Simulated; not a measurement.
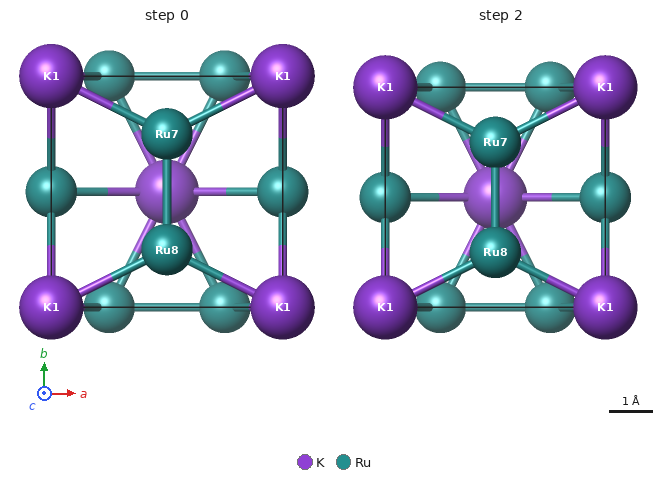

The structure of crystalline KRu$_{3}$ (built on the A15_223 type) (coarse preliminary run) before (left) and after (right) a relaxation, at one scale.

The picture is a ball-and-stick view of the cell of the calculation, seen along the c axis.

Case: A15 type (Pm-3n, No. 223).

Theory: DFT PBE, scalar-relativistic, plane waves, PAW.

The input:
```yaml
crystal:
  lattice:
    - [5.3899848269, 0.0, 0.0]
    - [0.0, 5.3899848269, 0.0]
    - [0.0, 0.0, 5.3899848269]
  atoms:
    - { symbol: K, position: [0.0, 0.0, 0.0] }
    - { symbol: K, position: [0.5, 0.5, 0.5] }
    - { symbol: Ru, position: [0.0, 0.5, 0.25] }
    - { symbol: Ru, position: [0.0, 0.5, 0.75] }
    - { symbol: Ru, position: [0.25, 0.0, 0.5] }
    - { symbol: Ru, position: [0.75, 0.0, 0.5] }
    - { symbol: Ru, position: [0.5, 0.75, 0.0] }
    - { symbol: Ru, position: [0.5, 0.25, 0.0] }
basis:
  ecutwfc: 420
kpoints:
  mp_grid: { grid: [4, 4, 4] }
hamiltonian:
  xc: pbe
scf:
  occupations: { method: gaussian, width: 0.1 }
  lower_state_search: "off"
output:
  forces: true
  stress: true
  eigenvalues: true
relax:
  adjacent_minimum: "off"
  f_tol: 0.04
  max_steps: 70
  cell: { stress_tol: 0.4 }
```

Run as
```bash
dft run input.yaml --threads 1 --pin off --max-ram 2560MiB --backend cpu --events-out ev --progress --plain --runs-dir out
```

Question: Summarise the run.

Answer: After 1 accepted move (2 points after the start) the energy has fallen by 131 meV per atom. All forces vanish by symmetry, so only the cell relaxes. Pressure: −13.17 GPa at the start and −0.15 GPa at the end. At 1 point the geometry stayed and the basis and grid were re-selected for the new cell (energy shift of 0.9 meV per atom at most each time). No atom moves by more than 0.005 Å relative to the cell. The volume changes by −13.9 %, with a = b = c 5.390 → 5.127 Å (−4.9 %). Some distances before and after: K1–Ru3 3.013 → 2.866 Å, Ru3–Ru4 2.695 → 2.564 Å. The space group stays Pm-3n (No. 223). Cost: 11 s on 1 thread of Intel(R) Xeon(R) 6975P-C (Granite Rapids) (shared host), peak memory 0.48 GiB.
